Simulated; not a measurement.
# 1T-CrTe2 bilayer (AB) in a perpendicular field, part 2 of 3

What dipole does a perpendicular field induce in the 1T-CrTe2 bilayer (AB)? A positive field points along +c.

Plane-wave DFT, PBE+U-D3(BJ), built-in PAW.

So far: Starting point; Relaxation.

In doubt: warnings of the run leave room for a lower electronic state, so energies may not be the lowest and differences between runs may mislead.

## 2. Relaxation (continued)

Site moment by atom:

```csv
atom,site moment (μB)
Te1,-0.28
Cr2,3.58
Te3,-0.29
Te4,-0.29
Cr5,3.58
Te6,-0.28
```

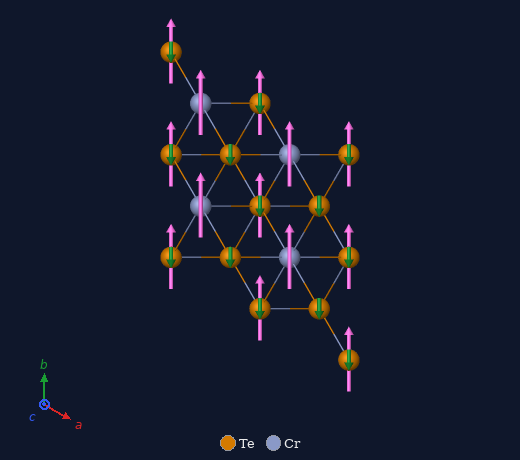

Site moment as arrows, the longest 3.58 μB. Up and down stand for the sign. Arrows give size and sign along the axis of quantisation, drawn up and down the page. Each arrow also spans its atom, so small moments look longer than they are. The two directions have two colours. Bonds to atoms that aren't drawn are left out. 2×2×1 cells are drawn. Some periodic images of atoms are drawn too.

The lattice constant a goes from 3.690 to 3.651 Å.

## 3. Atoms held, field 0

y

A sawtooth potential applies the field, turning back in the middle of the vacuum. With the dipole correction the typed value is the field outside the slab. The induced dipole is small, so the SCF threshold is tight.

The cell differs from the one that the last finished run ended in (c 50.211 → 28.489 Å).

input.yaml

```yaml
crystal:
  lattice:
    - [3.6513211179, 0.0, 0.0]
    - [-1.8256605589, 3.1621368454, 0.0]
    - [0.0, 0.0, 28.4891542599]
  atoms:
    - { symbol: Te, position: [0.6666666667, 0.3333333333, 0.3159096938], spin: -0.28 }
    - { symbol: Cr, position: [0.0, 0.0, 0.3797520662], spin: 3.58 }
    - { symbol: Te, position: [0.3333333333, 0.6666666667, 0.4426613618], spin: -0.29 }
    - { symbol: Te, position: [0.0, 0.0, 0.5573386382], spin: -0.29 }
    - { symbol: Cr, position: [0.3333333333, 0.6666666667, 0.6202479338], spin: 3.58 }
    - { symbol: Te, position: [0.6666666667, 0.3333333333, 0.6840903062], spin: -0.28 }
magnetization:
  spin_polarized: true
kpoints:
  mp_grid: { grid: [18, 18, 1] }
  band_path:
    path: [[0, 0, 0], [0.5, 0, 0], [0.33333333, 0.33333333, 0], [0, 0, 0]]
    npoints: 16
hamiltonian:
  xc: pbe
  dispersion: d3bj
  hubbard: { sites: [{ species: Cr, l: d, u_eff: 4.0 }] }
scf:
  occupations: { method: fermi_dirac, width: 0.02585 }
  convergence: { dr2_threshold: 1.0e-10 }
efield:
  axis: 3
  dipole_correction: true
  ramp_position: 0.97
  ramp_width: 0.06
  amplitude: 0
output:
  dos: { projected: true, e_range: [-6, 5] }
  bader: true
  write_potential: true
  write_density: true
  volumetric_format: npy
  elf: true
```

Started as:

```sh
> dft run input.yaml --threads 4 --pin off --max-ram 12288MiB --backend cpu --events-out ev --progress --plain --runs-dir out
```

Numbers of over 12 decimals in the logs are rounded to 6 here.

What it wrote:

```text
[...]
Crystal: 6 atoms, lattice volume = 328.935 Å³
Basis set: ecut = 420 eV, 6311 PW (Γ)
Bands: 61, of which v1, the nominal top of the filled ones, is band 46 counted from 1 (45 counted from 0)
Symmetry: 6 space group operations
k-points: 37 of 324 (time reversal used)
[...]
Starting moments: Σ|m| = 8.3 μB on 6 of 6 sites
[...]
SCF iter   1: F=—  HF=-34674.111567 eV  |F-HF|=—  |Δ(HF+E_count)|=         —  Δρ=4.15e-2 (↑4.15e-2 ↓1.65e-2)  dr2=8.69e0  dr2_m=1.38e0  M=5.568 μB ∫|m|=8.369 μB  β_m=0.30  ethr=3.10e-3  p=0.000 e·Å  D=1.16e-13 V/Å  ΔV_dip=-0.00 eV  dr2_dipole=4.01e-7  V_vac-E_F(+/−)=5.45/5.45 eV  ⟨swp⟩=11.4  Hψ=22044  notcnv=0  defer=1
efield: sawtooth ramp at fractional position 0.9700 (set: `efield.ramp_position`, or a place that a band, a saddle search or an elastic batch's reference lends), width 0.0600; the density the first Hamiltonian is built on has a dipole p = 0.000 e·Å; the dipole correction subtracts the counter field D = 1.16e-13 V/Å, which shifts the + side's vacuum level by -0.00 eV against the − side's; the planar-averaged density in the ramp window peaks in size at 1.4e-5 e/Å³
[...]
SCF iter   2: F=—  HF=-34673.623046 eV  |F-HF|=—  |Δ(HF+E_count)|=   4.89e-1  Δρ=1.24e-2 (↑9.53e-3 ↓1.24e-2)  dr2=6.14e-1  dr2_m=2.61e-1  M=6.075 μB ∫|m|=9.169 μB  β_m=1.00  ethr=3.10e-3  p=0.000 e·Å  D=4.50e-7 V/Å  ΔV_dip=-0.00 eV  dr2_dipole=1.91e-10  V_vac-E_F(+/−)=5.69/5.69 eV  ⟨swp⟩=3.1  Hψ=9364  notcnv=0  defer=481  κ⁻¹=1.0e0(r=1)
[...]
SCF iter   5: F=—  HF=-34676.007071 eV  |F-HF|=—  |Δ(HF+E_count)|=    1.78e0  Δρ=1.18e-2 (↑1.18e-2 ↓1.04e-2)  dr2=3.38e1  dr2_m=4.98e-2  M=6.618 μB ∫|m|=9.570 μB  β_m=1.20  ethr=4.88e-4  p=0.005 e·Å  D=2.87e-3 V/Å  ΔV_dip=-0.08 eV  dr2_dipole=1.09e-2  V_vac-E_F(+/−)=3.70/3.78 eV  ⟨swp⟩=5.0  Hψ=10463  notcnv=0  defer=537  κ⁻¹=1.0e0(r=1)
density mixer auto → broyden: no gap read (density of states about μ 0.82 of a free-electron gas's, 74 screened modes)
SCF iter   6: F=—  HF=-34674.166244 eV  |F-HF|=—  |Δ(HF+E_count)|=    1.84e0  Δρ=1.99e-3 (↑1.97e-3 ↓1.99e-3)  dr2=9.75e-2  dr2_m=6.97e-4  M=5.968 μB ∫|m|=9.700 μB  β_m=1.20  ethr=4.88e-4  p=-0.006 e·Å  D=-3.13e-3 V/Å  ΔV_dip=0.09 eV  dr2_dipole=4.00e-2  V_vac-E_F(+/−)=5.26/5.17 eV  ⟨swp⟩=4.1  Hψ=8713  notcnv=0  defer=487  κ⁻¹=1.0e-3(r=2)
[...]
SCF iter  25: F=-34674.225245 eV  HF=-34674.225245 eV  |F-HF|=1.46e-10  |Δ(HF+E_count)|=  9.46e-11  Δρ=4.28e-8 (↑4.28e-8 ↓4.19e-8)  dr2=8.69e-12  dr2_m=9.47e-13  M=5.951 μB ∫|m|=9.630 μB  ethr=1.00e-12  p=0.000 e·Å  D=1.00e-7 V/Å  ΔV_dip=-0.00 eV  dr2_dipole=1.75e-16  V_vac-E_F(+/−)=5.12/5.12 eV  ⟨swp⟩=2.0  Hψ=8194  notcnv=0
SCF 1 converged in 25 iterations: F = -34674.225245 eV  dr2 = 8.69e-12
[...]
Symmetry: 2 space group operations
k-points: 91 of 324 (time reversal used)
[...]
SCF iter   1: F=—  HF=-34672.954756 eV  |F-HF|=—  |Δ(HF+E_count)|=         —  Δρ=1.59e-2 (↑1.59e-2 ↓1.53e-4)  dr2=9.79e-1  dr2_m=1.91e-1  M=5.902 μB ∫|m|=8.790 μB  ethr=1.09e-6  p=0.000 e·Å  D=1.00e-7 V/Å  ΔV_dip=-0.00 eV  dr2_dipole=1.69e-14  V_vac-E_F(+/−)=5.10/5.10 eV  ⟨swp⟩=1.1  Hψ=95376  notcnv=0
efield: sawtooth ramp at fractional position 0.9700 (kept from the solve that this one continues, or follows in the run), width 0.0600; the density the first Hamiltonian is built on has a dipole p = 0.000 e·Å; the dipole correction subtracts the counter field D = 1.00e-7 V/Å, which shifts the + side's vacuum level by -0.00 eV against the − side's; the planar-averaged density in the ramp window peaks in size at 1.3e-5 e/Å³
[...]
SCF iter   2: F=—  HF=-34674.234794 eV  |F-HF|=—  |Δ(HF+E_count)|=         —  Δρ=3.28e-3 (↑3.28e-3 ↓8.71e-4)  dr2=2.97e-1  dr2_m=6.38e-3  M=5.948 μB ∫|m|=9.616 μB  ethr=1.09e-6  p=0.010 e·Å  D=5.36e-3 V/Å  ΔV_dip=-0.15 eV  dr2_dipole=9.56e-2  V_vac-E_F(+/−)=5.11/5.27 eV  ⟨swp⟩=1.0  Hψ=47848  notcnv=0
[...]
SCF iter  11: F=-34674.225245 eV  HF=-34674.225245 eV  |F-HF|=2.91e-11  |Δ(HF+E_count)|=  3.64e-11  Δρ=1.98e-8 (↑1.98e-8 ↓6.49e-9)  dr2=5.21e-12  dr2_m=3.01e-13  M=5.951 μB ∫|m|=9.630 μB  ethr=1.00e-12  p=0.000 e·Å  D=1.83e-8 V/Å  ΔV_dip=-0.00 eV  dr2_dipole=9.81e-13  V_vac-E_F(+/−)=5.12/5.12 eV  ⟨swp⟩=1.0  Hψ=22939  notcnv=0
SCF 2 converged in 11 iterations: F = -34674.225245 eV  dr2 = 5.21e-12
SCF iter   1: F=—  HF=-34672.961975 eV  |F-HF|=—  |Δ(HF+E_count)|=         —  Δρ=1.62e-2 (↑1.62e-2 ↓2.99e-4)  dr2=1.01e0  dr2_m=1.98e-1  M=5.855 μB ∫|m|=8.798 μB  ethr=1.09e-6  p=0.000 e·Å  D=1.00e-7 V/Å  ΔV_dip=-0.00 eV  dr2_dipole=2.07e-13  V_vac-E_F(+/−)=5.09/5.09 eV  ⟨swp⟩=1.1  Hψ=95369  notcnv=0
[...]
SCF iter  11: F=-34674.225245 eV  HF=-34674.225245 eV  |F-HF|=7.28e-12  |Δ(HF+E_count)|=  2.18e-11  Δρ=2.54e-8 (↑2.54e-8 ↓1.07e-8)  dr2=1.43e-11  dr2_m=4.48e-13  M=5.951 μB ∫|m|=9.630 μB  ethr=1.00e-12  p=0.000 e·Å  D=9.22e-8 V/Å  ΔV_dip=-0.00 eV  dr2_dipole=3.58e-14  V_vac-E_F(+/−)=5.12/5.12 eV  ⟨swp⟩=1.0  Hψ=22932  notcnv=0
SCF 3 converged in 11 iterations: F = -34674.225245 eV  dr2 = 1.43e-11
SCF iter   1: F=—  HF=-34671.612738 eV  |F-HF|=—  |Δ(HF+E_count)|=         —  Δρ=3.27e-2 (↑3.27e-2 ↓3.85e-3)  dr2=3.58e0  dr2_m=8.53e-1  M=4.740 μB ∫|m|=8.526 μB  ethr=1.09e-6  p=0.000 e·Å  D=1.00e-7 V/Å  ΔV_dip=-0.00 eV  dr2_dipole=3.77e-12  V_vac-E_F(+/−)=4.59/4.59 eV  ⟨swp⟩=1.1  Hψ=38938  notcnv=0
[...]
SCF iter  11: F=-34674.225245 eV  HF=-34674.225245 eV  |F-HF|=3.64e-11  |Δ(HF+E_count)|=  2.91e-11  Δρ=1.62e-8 (↑1.62e-8 ↓1.34e-8)  dr2=5.90e-12  dr2_m=1.63e-13  M=5.951 μB ∫|m|=9.630 μB  ethr=1.00e-12  p=0.000 e·Å  D=5.04e-8 V/Å  ΔV_dip=-0.00 eV  dr2_dipole=2.26e-14  V_vac-E_F(+/−)=5.12/5.12 eV  ⟨swp⟩=2.0  Hψ=10146  notcnv=0
SCF 4 converged in 11 iterations: F = -34674.225245 eV  dr2 = 5.90e-12
an SCF from another whole filling of 2 corrected shells (2 electrons), with 4 of the crystal's symmetry operations given up (91 k-points in place of 37), reached no lower state that the run goes on to. This is no proof of a minimum. Whole fillings of corrected shells: 3 of 3 tried, 0 with no close
WARN: an SCF from ferrimagnetic starting moments (-0.28, -3.65, -0.29, -0.29, 3.65, -0.28 Bohr magnetons, atom by atom) was not made, by what the run has read of turns of its moments that order reads lower: the deck asks for what bars it, or types moments that do (magnetization.spin_polarized, in the input reference, names some of the keys), or the run goes by scf.lower_state_search: light, the default, which as a rule tries one only behind a close that has lost an order of both signs, or on which an open d or half-filled 4f shell of a PAW file has lost a moment that was set nearer to Hund's than to what is left; [rest of the remark cut]
[...]
this state was not tested for a lower state beside it, because the mixer in use, unlike msr1, does not test its closes by its own steps (another_mixer; see scf.mixing.algorithm and scf.lower_state_search)
NSCF: frozen V_eff on 49 k-points
[...]
SCF converged after 25 iterations
Magnetization: 5.9505 μB (48.9753 up, 43.0247 down)
Absolute magnetization: 9.6380 μB (∫|ρ↑−ρ↓|, with the PAW one-centre terms)
[...]
Per-site moments (μB) at R_I (Å): [(-0.273927, 1.148510), (3.583069, 1.141377), (-0.279322, 1.141377), (-0.279322, 1.141377), (3.583066, 1.141377), (-0.273927, 1.148510)]
Free energy (F): -34674.225245 eV
[...]
Internal energy: -34674.219667 eV  (E = F + TS)
E sigma→0 (E₀):  -34674.222456 eV
Entropy (-TS):   -0.005578 eV (-0.930 meV/atom)
Fermi energy:    2.140765 eV
Dipole field:    D = 0.000000 V/Å  (p = 0.000000 e·Å, saw-weighted, corrected)
Work function:   Φ+ = 5.1193 eV   Φ− = 5.1193 eV
Levels:          The Fermi level and band energies are counted from a zero that moves with the ramp; work functions are not
[...]
--- Band table (eV; the first three rows and the last of 74) ---
  k-point 0 ↑: bands = [... 42 lower, -0.1188, -0.1188, 0.2396, 1.6478, 3.8696, 3.8696, 3.9961, 3.9961, ... 11 higher]
  k-point 1 ↑: bands = [... 42 lower, -0.1344, -0.0922, 0.3788, 1.6757, 3.6315, 3.7187, 3.8046, 3.9419, ... 11 higher]
  k-point 2 ↑: bands = [... 42 lower, -0.1780, -0.0885, 0.6270, 1.7112, 3.0640, 3.0720, 3.6195, 3.7784, ... 11 higher]
  k-point 36 ↓: bands = [... 42 lower, 0.7712, 0.7914, 5.5243, 5.9679, 5.9679, 6.3881, 6.3919, 6.3919, ... 11 higher]
Occupation matrices written to <dir>
--- Bader charges: 6 sites ---
  site symbol  charge [e]  shift [e]    m [muB]
     0     Te     -0.4223     0.0009    -0.3884
     1     Cr      0.8451     0.0018     3.7566
     2     Te     -0.4228     0.0009    -0.3929
     3     Te     -0.4228     0.0009    -0.3929
     4     Cr      0.8451     0.0018     3.7566
     5     Te     -0.4223     0.0009    -0.3884
  estimated error of the sums over rays = 4.1e-4 e
```

Elapsed: 28 min, on 4 threads of Arm Neoverse V2, shared host; peak memory 7.1 GiB.

The column dr2 measures how far the density is from self-consistency, as an energy; F and HF (Harris–Foulkes) agree once it is small.

Numbers from this step:

```
energy at zero smearing : -34674.2225 eV
total moment            : 5.951 μB
site moments            : -0.2739, 3.583, -0.2793, -0.2793, 3.583, -0.2739 μB
upper work function     : 5.119 eV
dipole along the normal : 2.07e-7 e·Å
```

Running mean over a fixed 2.5 Å (it still follows the layers) of the planar mean; the ramp of the sawtooth is left out. The electron's electrostatic potential energy less the Fermi level by z:

```csv
z (Å),electron's electrostatic potential energy less the Fermi level (eV)
4,5.12
5,5.12
6,5.05
7,4.01
8,1.67
9,-1.32
10,-3.60
11,-4.50
12,-3.03
13,-0.313
14,0.960
15,0.997
16,-1.79
17,-3.89
18,-4.37
19,-2.68
20,0.176
21,2.66
22,4.85
23,5.10
24,5.12
25,5.12
```

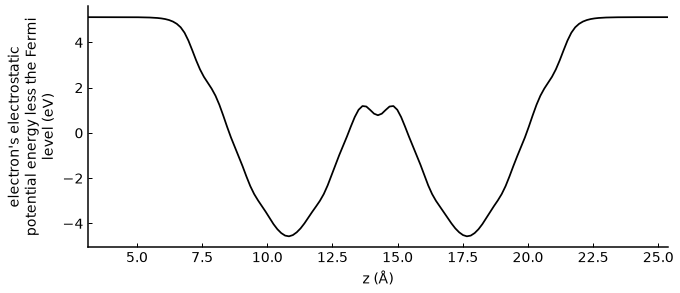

Electron's electrostatic potential energy less the Fermi level, plotted against z.

The density of states has structure finer than the step of the table below, so its rows give means over 0.5 eV, whole bins alone (the curve runs from -6 to 1.99 eV). Peaks (eV: height): total -4.18: 11.2, -3.88: 10.5, -3.82: 11.4, -2.97: 15.6, -2.66: 10.4, -2.47: 12.9, -2.36: 11.4; up -4.18: 9.13, -3.88: 7.43, -3.82: 8.67, -2.97: 14.8, -2.66: 8.48, -2.47: 11.3, -2.36: 9.87; down -3.63: 3.44, -2.17: 4.78, -1.75: 3.27, -1.62: 3.96, -1.53: 4.10, -1.40: 5.92, -1.18: 4.05.

Density of states against energy, zero at the Fermi level; means over each step; values in states/eV a cell:

```csv
energy (eV),total,up,down
-5.5,0.316,0.316,0
-5.0,1.46,1.43,0.0270
-4.5,3.33,2.39,0.940
-4.0,7.67,5.09,2.58
-3.5,4.39,2.09,2.30
-3.0,6.15,4.85,1.30
-2.5,9.37,7.62,1.76
-2.0,5.45,2.90,2.55
-1.5,6.18,2.82,3.36
-1.0,5.79,2.41,3.37
-0.5,4.56,1.76,2.80
0.0,2.93,1.26,1.67
0.5,2.36,1.70,0.654
1.0,2.94,2.55,0.389
1.5,2.56,2.44,0.121
```

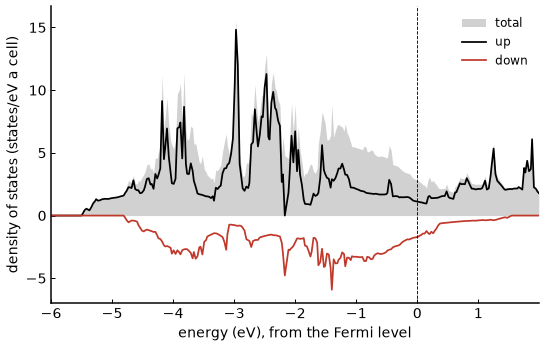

Density of states against energy. Down spins are drawn negative.

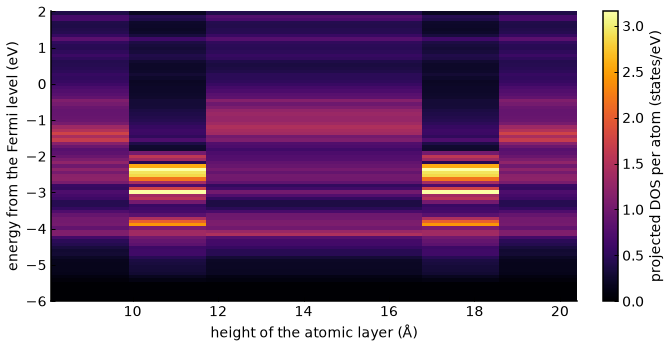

Projected DOS per atom over height of the atomic layer and energy from the Fermi level. Layers: Te Cr Te Te Cr Te from below.

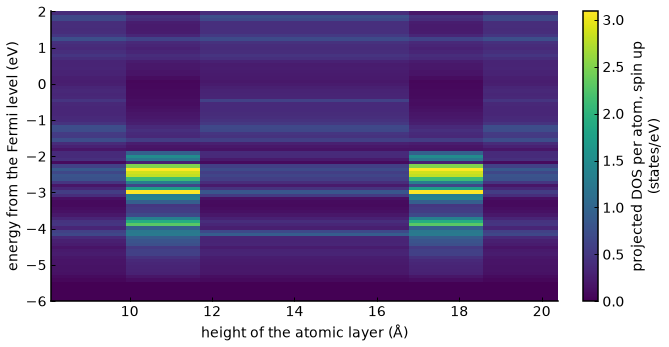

Projected DOS per atom, spin up over height of the atomic layer and energy from the Fermi level. Layers: Te Cr Te Te Cr Te from below.

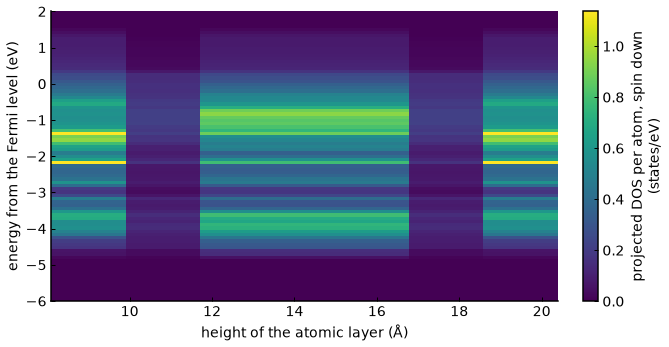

Projected DOS per atom, spin down over height of the atomic layer and energy from the Fermi level. Layers: Te Cr Te Te Cr Te from below.

Deep bands are left out, so band numbers here count from the lowest band kept and differ from the log's. Electronic bands along the path, in eV, zero at the Fermi level; # counts the bands kept:

```csv
point,up #15,up #16,up #17,up #18,down #5,down #10,down #11,down #12
Γ,1.73,1.73,1.86,1.86,0.27,1.43,1.54,1.54
M,-1.68,-1.60,-0.33,-0.14,-1.99,-0.50,-0.43,-0.29
K,-1.57,-1.42,-1.42,-1.34,-3.32,-1.37,-1.37,-1.35
Γ,1.73,1.73,1.86,1.86,0.27,1.43,1.54,1.54
```

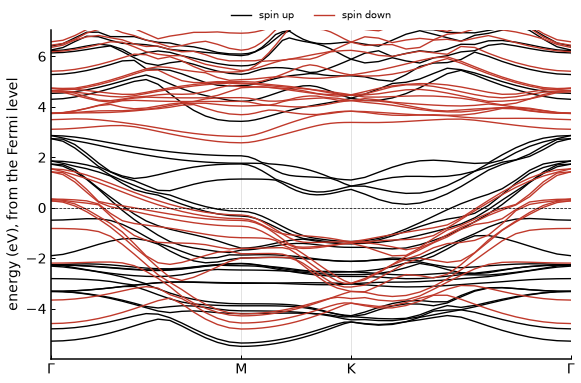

Electronic bands along the path; the two colours are the two spins.

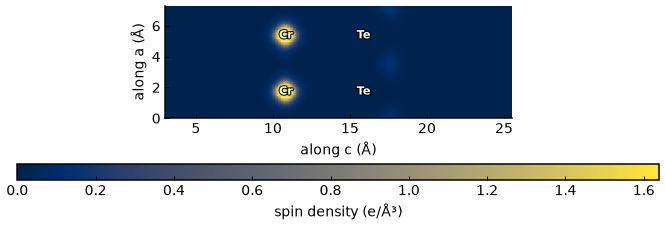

Spin density in the ca plane at fractional y = 0.000, with atoms of Cr and Te within 0.2 Å of it. The map starts off the cell's origin, so that atoms lie inside it. The far vacuum is left out of the map.

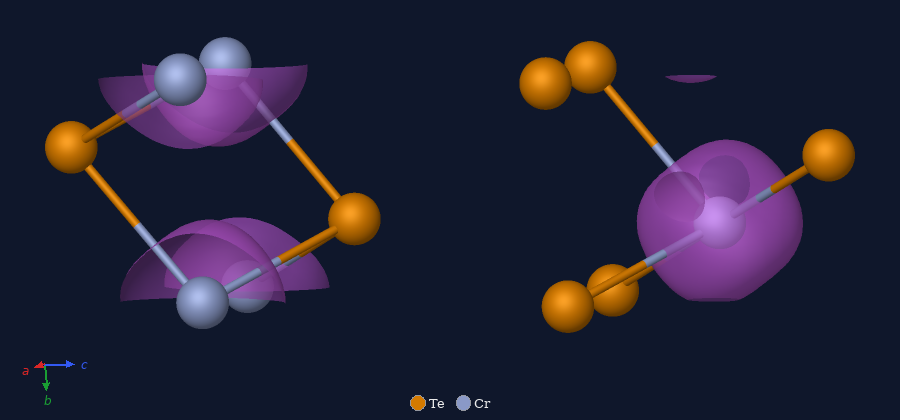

Surface of spin density = 0.11 e/Å³, which holds about 70 % of the integral of its size. Bonds to atoms that aren't drawn are left out.

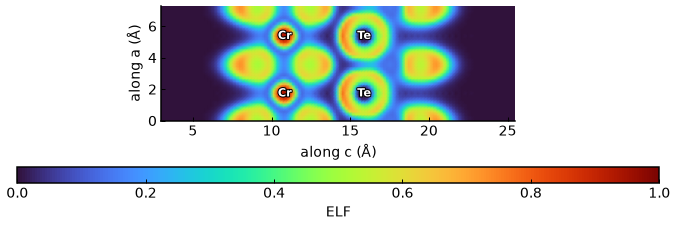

ELF in the ca plane at fractional y = 0.000, with atoms of Cr and Te within 0.2 Å of it. It is the smooth field of the valence electrons, not physical close to the nuclei. The map starts off the cell's origin, so that atoms lie inside it. The far vacuum is left out of the map.

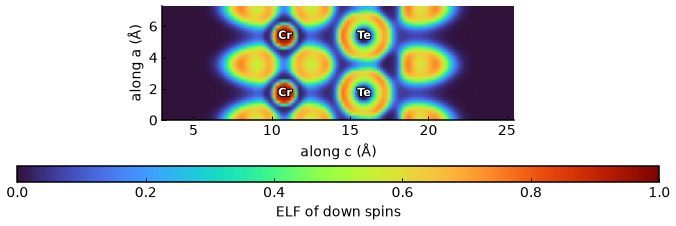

ELF of down spins in the ca plane at fractional y = 0.000, with atoms of Cr and Te within 0.2 Å of it. It is the smooth field of the valence electrons, not physical close to the nuclei. The map starts off the cell's origin, so that atoms lie inside it. The far vacuum is left out of the map.

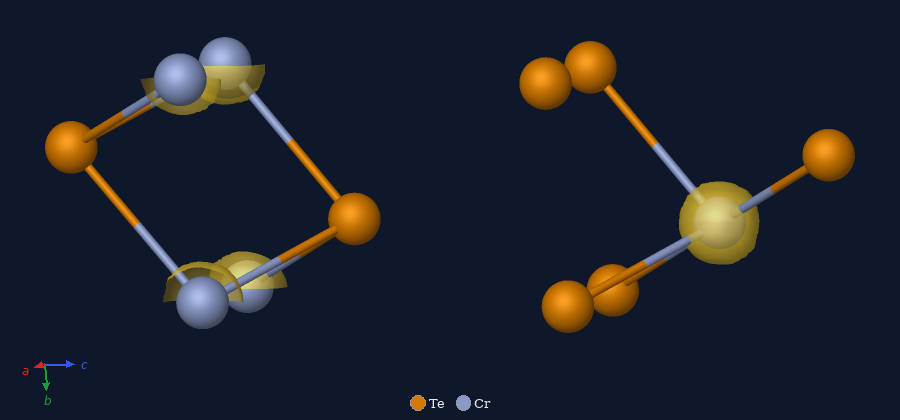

Surface of ELF of down spins = 0.85. Bonds to atoms that aren't drawn are left out.

The work function of the upper face is 5.12 eV.

(Part 2 of 3 ends here.)

[Logs are printed without paths, hosts, clocks, repeated set-up lines and the standing remarks that a program may print on its own settings, such as how far it seeks lower states.]

[Hosts, paths, dates, database ids (printed as entryN), source tags and the programs' standing remarks are cut or masked in the printed files.]

[Maps of the electrostatic potential energy from the program leave out the sawtooth potential of an applied field or a dipole correction, so their vacuum need not be flat; planar profiles and work functions include it.]
